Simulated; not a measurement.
H2O···CHF2 (doublet)

```xyz
7

H    -0.3194    0.7610   -0.2705
C     0.5762   -0.7704    0.2319
F     0.4167   -1.7009   -0.6825
F     0.1228   -1.1593    1.4035
O    -0.7102    1.6431   -0.5218
H     1.5867   -0.3065    0.2540
H    -1.6729    1.5330   -0.4145
```

Level of theory: UKS LDA/def2-SVPD.

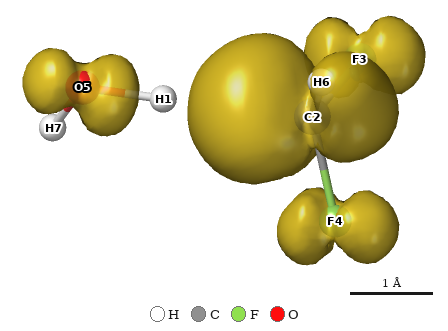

Figure 1. Isosurfaces of the spin density at +0.03 (yellow) and −0.03 e/Å³ (cyan), seen at a tilt.

> Which atoms carry the spin?

The unpaired spin (1 electron) lies mostly on C2 (about 0.6), F4 (about 0.1), F3 (about 0.1) and O5 (about 0.1), in electrons by Hirshfeld's partition.

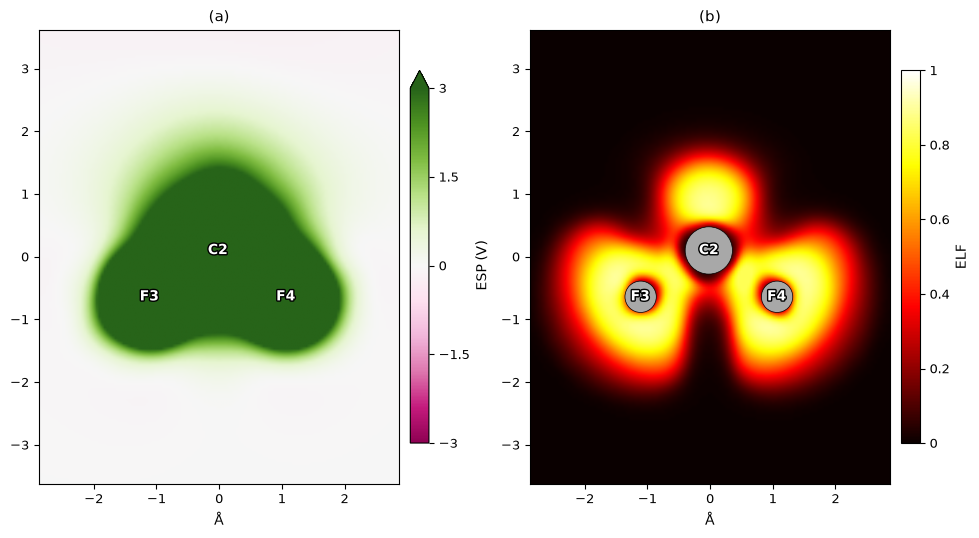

Figure 2. (a) electrostatic potential; (b) electron localisation function on the plane of atoms F3, C2 and F4. Grey discs cover the atomic cores in the ELF map.

> Describe what can be read from this map.

Atoms in the plane: C and F. C–F (1.31 Å): the ELF peaks at about 0.85 between the atoms: a polar covalent bond. The ELF also peaks beside F3 and F4, away from the bonds: non-bonding electrons, paired or unpaired. The potential has no marked negative region in this plane.

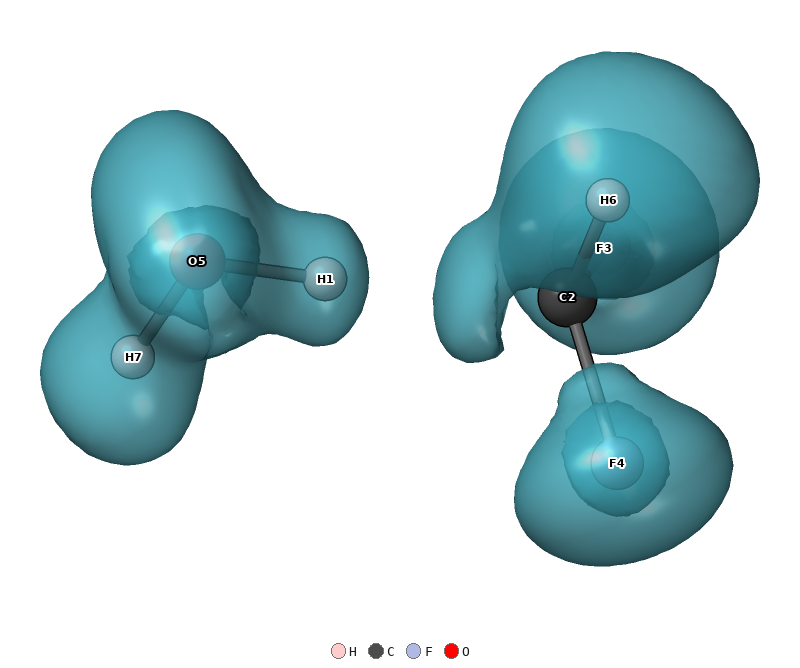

Figure 3. Isosurface of the electron localisation function at 0.75 (cyan), seen across its widest extent. Only the valence region is drawn (cores and ρ < 0.01 e/Å³ removed).

> Describe the localisation domains.

The surface consists of one region around a hydrogen nucleus, two regions on F in which the atom's valence shell and bonds are merged and one joined region spread over several atoms (H, O), in which their bonds and any lone pairs are merged. Profiles from the grid: C2···H1 (1.84 Å): the ELF dips to about 0.30 between them.

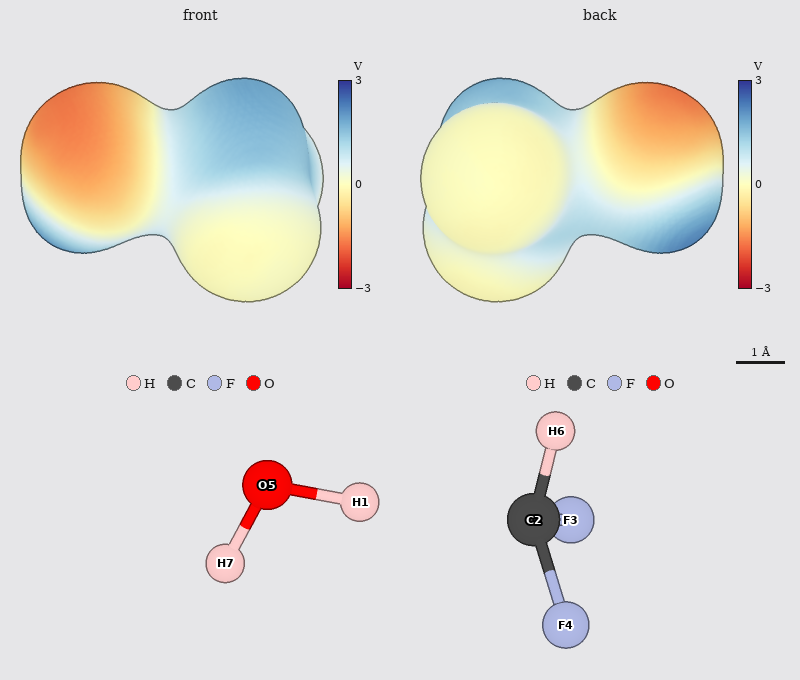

Figure 4. The electrostatic potential painted on the density surface at 0.002 e/bohr³, seen from the front and from behind; red is negative and blue positive. The bare structure is drawn below in the same view.

> Describe the electrostatic potential map.

The most negative region (about −1.7 V) lies over O5, the most positive (about +2.1 V) over H7. O5 is a likely acceptor of a hydrogen bond.

The LDA/def2-SVPD relaxation behind this (7 atoms in its input) needed 15 s of wall time on 4 threads of Arm Neoverse N1, with a peak memory of 0.15 GiB. Launch command: `dft run input.yaml --threads 4 --pin off --max-ram 5120MiB --backend cpu --events-out ev --progress --plain --runs-dir out`. The host was shared, so the time is rough. The program was a development build.
